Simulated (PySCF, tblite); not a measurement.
# C₄H₁₁N: protonation

Aim: compute the protonation of C₄H₁₁N (`CNC(C)C`).

Computed with tblite 0.8.0 and PySCF 2.14.0 and routines of our own; the level stands in each step. Atoms count from 0.

### Step 1. The starting structure

16 atoms, charge 0, multiplicity 1; geometry from: start built from the parent or by distance geometry.

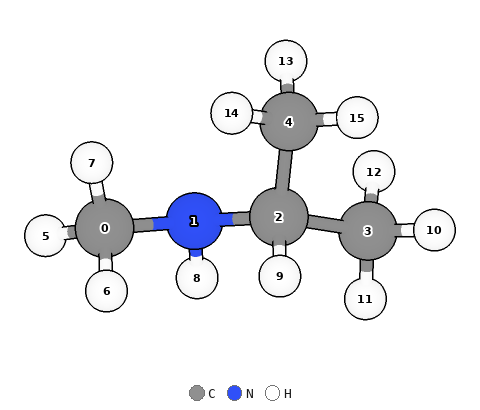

The starting geometry (carbon grey, nitrogen blue, hydrogen white).

### Step 2. Relaxing the molecule with GFN2-xTB

What the job is given:

```
{"job": {"kind": "relax", "xc": "GFN2-xTB", "basis": "xTB"}, "charge": 0, "multiplicity": 1}
C      2.031100    -0.006200    -0.355300
N      0.809400    -0.708700     0.054700
C     -0.403000     0.005800    -0.212800
C     -1.604900    -0.921900    -0.023100
C     -0.589000     1.241300     0.687200
H      2.882700    -0.630400    -0.182800
H      1.983200     0.241400    -1.429600
H      2.174700     0.930600     0.224700
H      0.807200    -1.626100    -0.399900
H     -0.439300     0.321800    -1.262800
H     -2.555600    -0.438000    -0.237900
H     -1.537000    -1.818400    -0.658000
H     -1.662800    -1.289200     1.049800
H     -0.524800     0.978400     1.729000
H      0.175700     2.014100     0.473900
H     -1.563000     1.723300     0.520300
```

Run with:

```
$ OMP_NUM_THREADS=1 python redox_run.py task.json out
```

One launch serves the whole session: the jobs run in the order shown.

Log:

```text
step      E/eV     max force
  0    -464.80558    1.581
  1    -464.89544    0.463
  2    -464.90923    0.302
  3    -464.91800    0.218
  4    -464.92394    0.169
  5    -464.92724    0.148
  6    -464.92928    0.153
  7    -464.93111    0.130
  8    -464.93255    0.084
  9    -464.93341    0.060
 10    -464.93394    0.057
 11    -464.93444    0.053
 12    -464.93497    0.066
 13    -464.93540    0.052
 14    -464.93567    0.031
 15    -464.93585    0.030
 16    -464.93601    0.027
 17    -464.93611    0.024
 18    -464.93617    0.019
 19    -464.93621    0.017
 20    -464.93625    0.017
 21    -464.93629    0.018
 22    -464.93633    0.015
 23    -464.93636    0.014
 24    -464.93640    0.017
 25    -464.93645    0.020
 26    -464.93651    0.019
 27    -464.93656    0.016
 28    -464.93660    0.014
 29    -464.93664    0.017
 30    -464.93669    0.020
 31    -464.93673    0.016
 32    -464.93676    0.013
 33    -464.93679    0.013
 34    -464.93681    0.010
 35    -464.93682    0.008
```

Step by step: (not every step is listed)

```csv
step,energy from step 0 (eV),largest force (eV/Å)
0,0.0000,1.5814
1,-0.0899,0.4625
2,-0.1036,0.3019
3,-0.1124,0.2180
4,-0.1184,0.1694
5,-0.1217,0.1484
6,-0.1237,0.1533
7,-0.1255,0.1302
8,-0.1270,0.0842
10,-0.1284,0.0569
12,-0.1294,0.0662
14,-0.1301,0.0314
16,-0.1304,0.0273
18,-0.1306,0.0193
20,-0.1307,0.0169
22,-0.1307,0.0153
24,-0.1308,0.0174
26,-0.1309,0.0189
28,-0.1310,0.0141
30,-0.1311,0.0197
31,-0.1311,0.0160
32,-0.1312,0.0131
33,-0.1312,0.0132
34,-0.1312,0.0101
35,-0.1312,0.0077
```

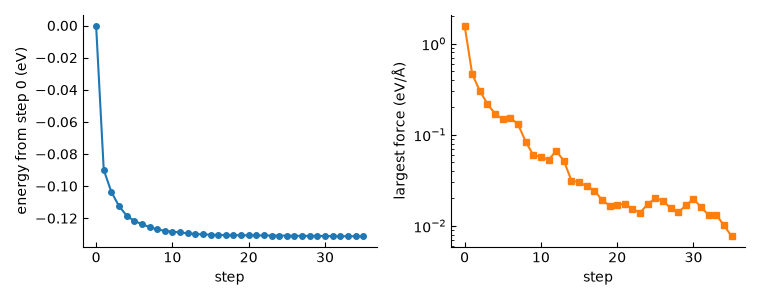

Energy and largest force along the relaxation.

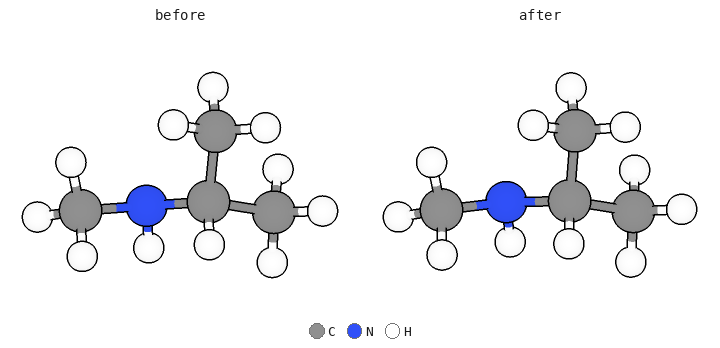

Before and after, at one scale.

Distances of close pairs at the start and the end, largest changes first:

```csv
bond,before (Å),after (Å),change (Å)
C3–H12,1.136,1.087,-0.049
N1–C2,1.432,1.457,+0.025
C0–H7,1.111,1.089,-0.022
C4–H14,1.108,1.086,-0.022
C0–N1,1.468,1.447,-0.020
C0–H5,1.070,1.088,+0.019
C4–H15,1.099,1.087,-0.012
C2–H9,1.097,1.109,+0.012
```

The end geometry stands in the next job.

### Step 3. Vibrational analysis with GFN2-xTB

What the job is given:

```
{"job": {"kind": "ir", "xc": "GFN2-xTB", "basis": "xTB"}, "charge": 0, "multiplicity": 1}
C      2.008790    -0.006934    -0.360541
N      0.807498    -0.673905     0.094450
C     -0.432146     0.021748    -0.226853
C     -1.600267    -0.938119    -0.016786
C     -0.587710     1.246414     0.674504
H      2.861007    -0.661497    -0.187609
H      1.981021     0.259999    -1.429416
H      2.157676     0.905144     0.215962
H      0.773990    -1.605853    -0.307938
H     -0.437788     0.361239    -1.283121
H     -2.543514    -0.438567    -0.222190
H     -1.516508    -1.798720    -0.678312
H     -1.603694    -1.290360     1.011557
H     -0.492428     0.945794     1.714298
H      0.172525     1.990968     0.455913
H     -1.563650     1.700538     0.523260
```

Log:

```text
mode    cm-1     km/mol
  1      74.3      2.43
  2     177.2      0.16
  3     206.0      0.53
  4     242.1      1.27
  5     284.1      0.69
  6     369.7      0.36
  7     433.1     10.80
  8     480.9      1.03
  9     801.7     73.85
 10     854.0      1.75
 11     941.4      2.20
 12     966.9      0.92
 13     976.8      0.56
 14    1083.5     11.02
 15    1091.3      8.89
 16    1131.1     11.11
 17    1172.1     27.55
 18    1189.4     18.99
 19    1214.0     15.16
 20    1320.1      7.96
 21    1333.1     43.73
 22    1395.4      6.70
 23    1406.2     13.43
 24    1414.3      1.41
 25    1427.2     12.36
 26    1484.9      1.31
 27    1487.4      0.81
 28    1496.7      2.16
 29    1498.2      0.23
 30    1505.0      7.21
 31    1509.8      0.67
 32    2748.4    119.53
 33    2839.5    114.63
 34    3010.9     22.79
 35    3019.1     49.51
 36    3023.8     37.74
 37    3036.3      8.38
 38    3042.0     59.61
 39    3044.2     17.37
 40    3048.6     55.31
 41    3050.5     30.90
 42    3356.9     18.16
ZPE 383.931  H(298)-E 404.885  G(298)-E 305.573 kJ/mol  S 333.10 J/(mol K)
```

Which atoms move in the most intense modes:

```csv
cm⁻¹,km/mol,atoms
802,73.8,"H8 56 %, N1 18 %"
1333,43.7,"H9 60 %, C2 20 %"
2748,119.5,H9 93 %
2840,114.6,H6 93 %
3019,49.5,H11 89 %
3024,37.7,H5 89 %
3042,59.6,"H10 53 %, H12 18 %, H15 14 %"
3049,55.3,"H14 63 %, H12 14 %"
```

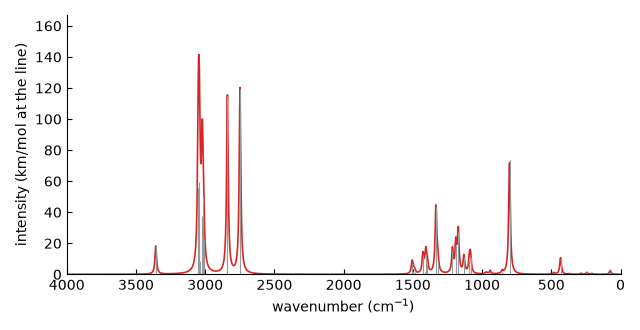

The infrared spectrum from these modes, unscaled. Lines are broadened to a width of 14 cm⁻¹ (Lorentzian).

### Step 4. Geometry optimisation at PBE0-D3(BJ)/def2-SVP

Settings changed since step 3:

```diff
@@ -1,2 +1,2 @@
-{"job": {"kind": "ir", "xc": "GFN2-xTB", "basis": "xTB"}, "charge": 0, "multiplicity": 1}
+{"job": {"xc": "PBE0", "basis": "def2-SVP", "d3": "d3bj", "grid": 1, "kind": "geom"}, "charge": 0, "multiplicity": 1}
 C      2.008790    -0.006934    -0.360541
```

Log:

```text
step   0  E = -213.38568524  max force = 0.012165
step   1  E = -213.38716136  max force = 0.002956
step   2  E = -213.38720059  max force = 0.000308
step   3  E = -213.38721325  max force = 0.000273
optimisation converged
```

It took 21 s on 1 thread of Arm Neoverse V2, shared host; peak memory 0.5 GiB.

Step by step:

```csv
step,energy from step 0 (eV),largest force component (eV/Å)
0,0.0000,0.6255
1,-0.0402,0.1520
2,-0.0412,0.0158
3,-0.0416,0.0140
```

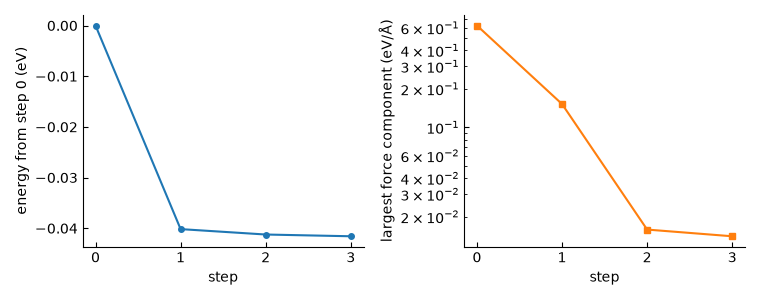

Energy and largest force along the relaxation.

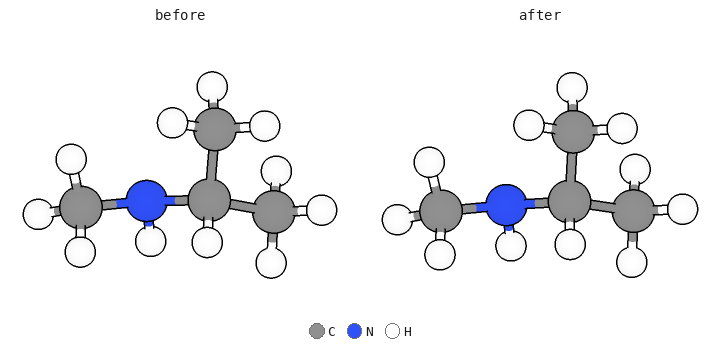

Before and after, at one scale.

Distances of close pairs at the start and the end, largest changes first:

```csv
bond,before (Å),after (Å),change (Å)
C4–H13,1.087,1.101,+0.015
C3–H12,1.087,1.101,+0.014
C4–H14,1.086,1.100,+0.014
C3–H11,1.089,1.102,+0.014
C4–H15,1.087,1.100,+0.013
C3–H10,1.087,1.100,+0.013
C0–H7,1.089,1.101,+0.012
C0–H5,1.088,1.100,+0.012
```

The end geometry stands in the next job.

```csv
at the end point,value
point group (found at 0.08 Å tolerance),C1
"rotational constants (GHz, main isotopes)","7.551, 3.644, 2.722"
dipole moment (D),0.87
```

### Step 5. Harmonic vibrations (C4H11N): PBE0-D3(BJ)/def2-SVP

What the job is given:

```
{"job": {"xc": "PBE0", "basis": "def2-SVP", "d3": "d3bj", "grid": 2, "kind": "hessian"}, "charge": 0, "multiplicity": 1}
C      1.996701    -0.012853    -0.397613
N      0.803062    -0.684125     0.052742
C     -0.444820     0.010475    -0.209726
C     -1.601330    -0.943993     0.044184
C     -0.565889     1.255647     0.659937
H      2.868309    -0.669224    -0.256685
H      1.973802     0.299389    -1.465910
H      2.184645     0.893276     0.199370
H      0.758044    -1.611847    -0.360529
H     -0.501845     0.340579    -1.274890
H     -2.568205    -0.458155    -0.152054
H     -1.534896    -1.831107    -0.606788
H     -1.587715    -1.288106     1.090217
H     -0.501377     0.977851     1.723712
H      0.231075     1.984172     0.449985
H     -1.527559     1.760705     0.484184
```

Log:

```text
coarse grid: 12232 points
cycle   1  E = -213.3185212314  dE =  2.264e-01  |g| = 3.848e-01  |ddm| = 3.704e+00
cycle   2  E = -213.3102838337  dE =  8.237e-03  |g| = 4.394e-01  |ddm| = 9.872e-01
cycle   3  E = -213.3590672886  dE = -4.878e-02  |g| = 4.077e-02  |ddm| = 5.469e-01
cycle   4  E = -213.3593174927  dE = -2.502e-04  |g| = 2.223e-02  |ddm| = 5.803e-02
cycle   5  E = -213.3594262844  dE = -1.088e-04  |g| = 2.891e-03  |ddm| = 2.380e-02
cycle   6  E = -213.3594280109  dE = -1.727e-06  |g| = 8.153e-04  |ddm| = 3.382e-03
final grid: 114920 points
cycle   7  E = -213.3872395913  dE = -3.090e-05  |g| = 8.267e-03  |ddm| = 3.074e-02
cycle   8  E = -213.3872333983  dE =  6.193e-06  |g| = 9.664e-03  |ddm| = 1.993e-02
cycle   9  E = -213.3872579006  dE = -2.450e-05  |g| = 6.073e-04  |ddm| = 1.117e-02
cycle  10  E = -213.3872579773  dE = -7.673e-08  |g| = 1.756e-04  |ddm| = 7.325e-04
cycle  11  E = -213.3872579838  dE = -6.471e-09  |g| = 3.668e-05  |ddm| = 1.962e-04
cycle  12  E = -213.3872579841  dE = -2.683e-10  |g| = 1.467e-05  |ddm| = 5.673e-05
cycle  13  E = -213.3872579841  dE = -4.945e-11  |g| = 1.736e-06  |ddm| = 1.526e-05
converged SCF energy = -213.3872579841

mode    cm-1
  1      98.1
  2     211.8
  3     231.9
  4     268.1
  5     284.6
  6     370.2
  7     451.6
  8     491.2
  9     755.3
 10     832.1
 11     921.7
 12     956.8
 13     962.6
 14    1092.4
 15    1114.3
 16    1138.8
 17    1185.3
 18    1222.7
 19    1246.4
 20    1346.8
 21    1366.3
 22    1390.8
 23    1397.0
 24    1438.3
 25    1448.7
 26    1456.8
 27    1460.3
 28    1470.0
 29    1482.2
 30    1489.8
 31    1514.8
 32    2910.9
 33    2951.6
 34    3049.7
 35    3057.3
 36    3095.3
 37    3140.5
 38    3147.5
 39    3156.1
 40    3156.8
 41    3162.6
 42    3575.9
ZPE 391.789  H(298)-E 412.260  G(298)-E 314.106 kJ/mol  S 329.21 J/(mol K)
```

Wall time 5.9 min (1 thread of Arm Neoverse V2, shared host); peak memory 1.8 GiB.

Zero-point energy 391.79 kJ/mol (xTB gave 383.93).

### Step 6. Single point (C4H11N): wB97X-D3(BJ)/def2-TZVP

Geometry: PBE0-D3(BJ)/def2-SVP.

Settings changed since step 5:

```diff
@@ -1,2 +1,2 @@
-{"job": {"xc": "PBE0", "basis": "def2-SVP", "d3": "d3bj", "grid": 2, "kind": "hessian"}, "charge": 0, "multiplicity": 1}
+{"job": {"kind": "sp", "xc": "wB97X", "basis": "def2-TZVP", "d3": "d3bj", "grid": 2}, "charge": 0, "multiplicity": 1}
 C      1.996701    -0.012853    -0.397613
```

Log:

```text
coarse grid: 12232 points
cycle   1  E = -213.9844031021  dE =  4.800e-01  |g| = 2.980e-01  |ddm| = 2.584e+00
cycle   2  E = -213.9999680017  dE = -1.556e-02  |g| = 2.002e-01  |ddm| = 4.025e-01
cycle   3  E = -214.0075307854  dE = -7.563e-03  |g| = 4.365e-02  |ddm| = 1.536e-01
cycle   4  E = -214.0079341111  dE = -4.033e-04  |g| = 1.351e-02  |ddm| = 4.657e-02
cycle   5  E = -214.0079751823  dE = -4.107e-05  |g| = 3.209e-03  |ddm| = 1.396e-02
cycle   6  E = -214.0079781185  dE = -2.936e-06  |g| = 5.525e-04  |ddm| = 5.525e-03
final grid: 114920 points
cycle   7  E = -213.9906228031  dE = -5.502e-05  |g| = 3.050e-03  |ddm| = 3.695e-02
cycle   8  E = -213.9906244100  dE = -1.607e-06  |g| = 1.860e-03  |ddm| = 5.743e-03
cycle   9  E = -213.9906251993  dE = -7.893e-07  |g| = 2.737e-04  |ddm| = 1.364e-03
cycle  10  E = -213.9906252262  dE = -2.690e-08  |g| = 9.994e-05  |ddm| = 7.334e-04
cycle  11  E = -213.9906252287  dE = -2.551e-09  |g| = 2.932e-05  |ddm| = 1.244e-04
converged SCF energy = -213.9906252287
```

Wall time 13 s (1 thread of Arm Neoverse V2, shared host); peak memory 0.76 GiB.

### Step 7. Geometry optimisation with GFN2-xTB

This step treats C4H12N+, `C[NH2+]C(C)C`.

What the job is given:

```
{"job": {"kind": "relax", "xc": "GFN2-xTB", "basis": "xTB"}, "charge": 1, "multiplicity": 1}
C      2.012900    -0.019000    -0.402900
N      0.792300    -0.675500     0.029700
C     -0.427400     0.002900    -0.206500
C     -1.603800    -0.929400     0.023600
C     -0.569100     1.251800     0.671300
H      2.857300    -0.670900    -0.265500
H      1.974200     0.305200    -1.476900
H      2.196100     0.902300     0.204400
H      0.767100    -1.618700    -0.361800
H     -0.511200     0.337900    -1.269600
H     -2.575100    -0.462100    -0.158900
H     -1.543300    -1.837800    -0.606900
H     -1.598900    -1.285800     1.106800
H     -0.494000     0.975900     1.714800
H      0.223600     2.001100     0.450500
H     -1.533900     1.762600     0.505200
H      0.872000     0.264000     0.491200
```

Log:

```text
step      E/eV     max force
  0    -464.46494    4.829
  1    -464.91565    2.684
  2    -465.21438    2.908
  3    -465.82720    2.875
  4    -466.20626    3.725
  5    -466.65264    3.159
  6    -467.25726    0.993
  7    -467.31104    0.756
  8    -467.38291    0.686
  9    -467.41519    0.422
 10    -467.44249    0.410
 11    -467.46843    0.373
 12    -467.49410    0.466
 13    -467.51957    0.456
 14    -467.54324    0.379
 15    -467.56205    0.344
 16    -467.57452    0.257
 17    -467.58272    0.187
 18    -467.58764    0.147
 19    -467.59052    0.117
 20    -467.59297    0.107
 21    -467.59515    0.107
 22    -467.59664    0.085
 23    -467.59752    0.077
 24    -467.59814    0.065
 25    -467.59867    0.052
 26    -467.59912    0.052
 27    -467.59952    0.057
 28    -467.59997    0.067
 29    -467.60056    0.073
 30    -467.60123    0.076
 31    -467.60190    0.066
 32    -467.60262    0.071
 33    -467.60349    0.088
 34    -467.60448    0.092
 35    -467.60529    0.065
 36    -467.60580    0.067
 37    -467.60622    0.065
 38    -467.60666    0.070
 39    -467.60702    0.049
 40    -467.60721    0.026
 41    -467.60730    0.023
 42    -467.60738    0.025
 43    -467.60750    0.036
 44    -467.60763    0.029
 45    -467.60775    0.026
 46    -467.60783    0.020
 47    -467.60789    0.021
 48    -467.60795    0.020
 49    -467.60800    0.017
 50    -467.60804    0.016
 51    -467.60808    0.020
 52    -467.60813    0.021
 53    -467.60818    0.015
 54    -467.60821    0.014
 55    -467.60823    0.016
 56    -467.60825    0.013
 57    -467.60828    0.014
 58    -467.60830    0.012
 59    -467.60832    0.010
```

Step by step: (not every step is listed)

```csv
step,energy from step 0 (eV),largest force (eV/Å)
0,0.0000,4.8287
1,-0.4507,2.6836
2,-0.7494,2.9081
3,-1.3623,2.8755
4,-1.7413,3.7246
5,-2.1877,3.1587
6,-2.7923,0.9926
7,-2.8461,0.7561
8,-2.9180,0.6856
12,-3.0292,0.4659
16,-3.1096,0.2566
20,-3.1280,0.1074
24,-3.1332,0.0650
28,-3.1350,0.0672
32,-3.1377,0.0713
36,-3.1409,0.0672
40,-3.1423,0.0255
44,-3.1427,0.0294
48,-3.1430,0.0204
52,-3.1432,0.0206
54,-3.1433,0.0144
55,-3.1433,0.0156
56,-3.1433,0.0135
57,-3.1433,0.0142
58,-3.1434,0.0117
59,-3.1434,0.0098
```

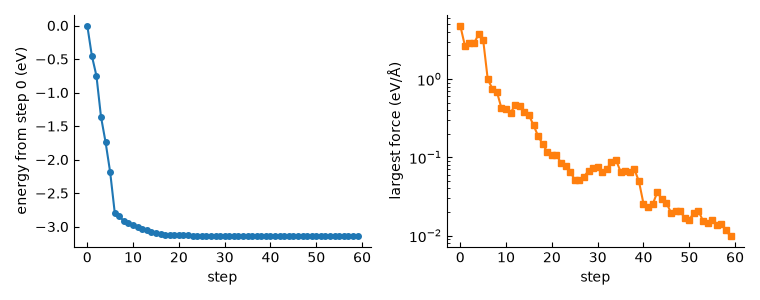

Energy and largest force along the relaxation.

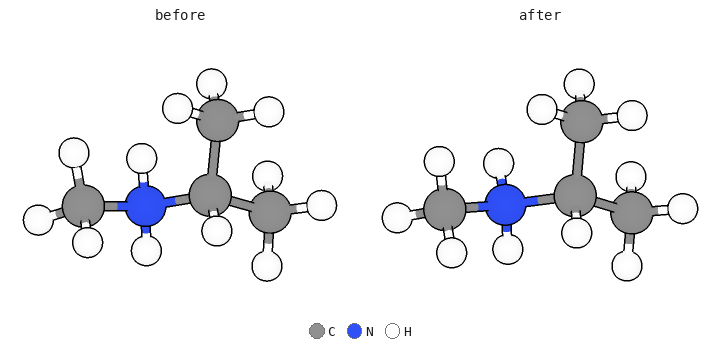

The geometry before (left) and after (right).

Distances of close pairs at the start and the end, largest changes first:

```csv
bond,before (Å),after (Å),change (Å)
N1–C2,1.416,1.510,+0.094
C3–H12,1.140,1.088,-0.053
C0–H6,1.123,1.088,-0.034
C0–H7,1.119,1.087,-0.031
C4–H14,1.113,1.086,-0.027
C0–N1,1.452,1.476,+0.024
C2–H9,1.118,1.094,-0.024
N1–H16,1.050,1.028,-0.021
```

The end geometry stands in the next job.

### Step 8. Vibrational analysis with GFN2-xTB

What the job is given:

```
{"job": {"kind": "ir", "xc": "GFN2-xTB", "basis": "xTB"}, "charge": 1, "multiplicity": 1}
C      2.033899     0.068531    -0.493065
N      0.837829    -0.599760     0.055795
C     -0.475694     0.087746    -0.228587
C     -1.594520    -0.906273     0.037258
C     -0.602184     1.326965     0.639263
H      2.925814    -0.513744    -0.271473
H      1.939683     0.168883    -1.572612
H      2.148369     1.057115    -0.055568
H      0.783017    -1.553244    -0.323619
H     -0.464233     0.364647    -1.286688
H     -2.551674    -0.448967    -0.194391
H     -1.499825    -1.794167    -0.584175
H     -1.616938    -1.203805     1.083240
H     -0.592003     1.066100     1.695531
H      0.183613     2.050064     0.440788
H     -1.549359     1.815430     0.430274
H      0.932977    -0.680904     1.076590
```

Log:

```text
mode    cm-1     km/mol
  1      59.1      4.05
  2     191.5      0.07
  3     212.4      0.34
  4     237.5      0.96
  5     273.6      2.39
  6     359.9      1.94
  7     406.2      5.68
  8     466.9      4.70
  9     796.3     32.09
 10     822.3     13.42
 11     940.8      5.32
 12     954.1      4.83
 13     965.2      1.28
 14    1003.8     14.81
 15    1054.1      4.04
 16    1065.5     46.21
 17    1134.5     19.17
 18    1166.1      5.35
 19    1188.4      7.24
 20    1228.1      0.51
 21    1271.1     21.63
 22    1306.0     36.32
 23    1320.0     73.87
 24    1409.5      8.56
 25    1418.1     40.25
 26    1428.9     12.96
 27    1449.0     12.50
 28    1450.5     39.86
 29    1454.9     52.79
 30    1469.7     12.66
 31    1477.2     15.70
 32    1482.4     14.40
 33    1493.9     21.36
 34    2973.6      6.02
 35    3043.2      5.67
 36    3045.0     10.89
 37    3050.6     18.75
 38    3060.3      0.36
 39    3061.7      0.63
 40    3062.6      9.21
 41    3073.2      1.57
 42    3078.8      1.57
 43    3082.7      0.07
 44    3207.5     27.82
 45    3214.9     32.32
ZPE 418.163  H(298)-E 439.474  G(298)-E 339.460 kJ/mol  S 335.45 J/(mol K)
```

The strongest bands and the atoms that carry them (share of the mass-weighted mode):

```csv
cm⁻¹,km/mol,atoms
796,32.1,"N1 24 %, H8 20 %, C2 10 %"
1066,46.2,"N1 20 %, C0 16 %, H7 13 %, H5 11 %"
1306,36.3,"H9 49 %, C2 23 %, H16 15 %"
1320,73.9,"C2 22 %, H9 22 %, H8 20 %, H16 14 %"
1418,40.2,"H13 14 %, H15 13 %, H14 12 %"
1450,39.9,"H5 35 %, H6 32 %"
1455,52.8,"H7 39 %, H5 21 %, H6 14 %"
3215,32.3,H8 93 %
```

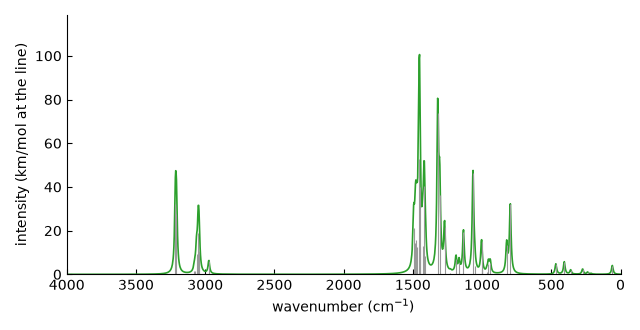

The infrared spectrum from these modes, unscaled. Lines are broadened to a width of 14 cm⁻¹ (Lorentzian).

[end of part 1 of 2]
